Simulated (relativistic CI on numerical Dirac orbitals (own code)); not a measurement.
**Relativistic CI calculation for Cr⁵⁺**

- system: Cr⁵⁺.
- method: Dirac-Coulomb-Breit CI, KLI orbitals optimised for each configuration, model QED (radiative potential, 1s self-energy scaled to tabulated hydrogen-like ionisation energies), valence Slater integrals scaled by 0.8, multiplet model of photoemission in the sudden approximation in a parametric crystal field (relativistic CI on numerical Dirac orbitals, in-house)

**Input file**
```
atom Cr  Z=24  charge=5  electrons=19
nucleus A=52  rms_radius_fm=3.6452
hamiltonian dirac-coulomb  breit=on  qed=on  c_scale=1
orbitals kli  potential=per-configuration
slater_scale 0.8
correlation none
mixing on
configurations
  [Ar] 3d
  [Ne] 3s 3p6 3d
end
photoemission 3s T=300 lorentz=1.05 gauss=0.6
crystal_field D3d 10Dq=9400 Dsigma=-580 Dtau=-40
```

Hardware: 1 CPU thread, shared host.

The program writes its results to a structured record and prints no log; tables and figures of this report are taken from that record.

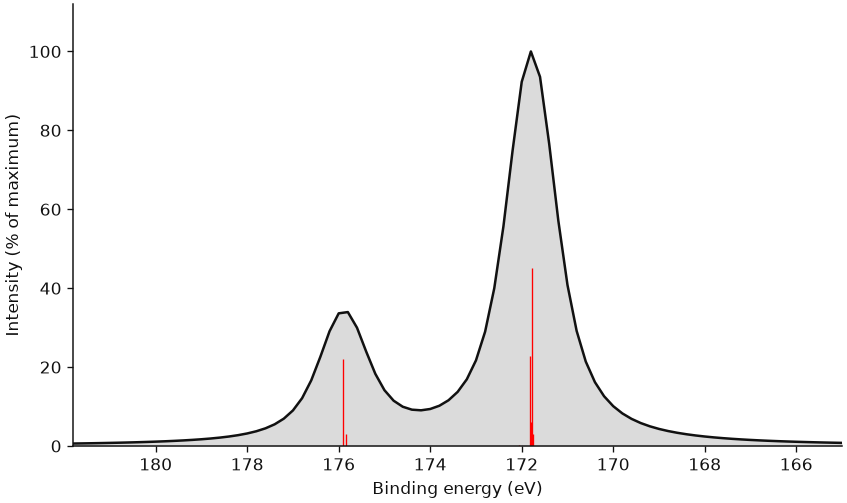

Figure 1. 3s photoemission of Cr⁵⁺, [Ar] 3d, in a field of D3d symmetry with 10Dq = 9,400, Dσ = −580, Dτ = −40 cm⁻¹. Sticks are the strongest transitions, on a scale of their own. Multiplet model: relativistic Dirac–Coulomb–Breit theory, one configuration a step, Slater integrals scaled by 0.8, 300 K, Voigt broadening (Lorentzian 1.05 eV, Gaussian 0.6 eV full widths), computed with a radial Dirac CI code. The main maxima lie at 171.8 eV (100) and 175.9 eV (34), heights in % of the largest; the centroid is at 172.8 eV. The ground state has S = 0.50.

**Results in brief**

- outcome: converged

**Remarks**

To bear in mind: free-ion energies without screening by ligands, so binding energies differ from solids by tens of eV; the exchange splitting of an s hole is too large without intra-shell correlation.
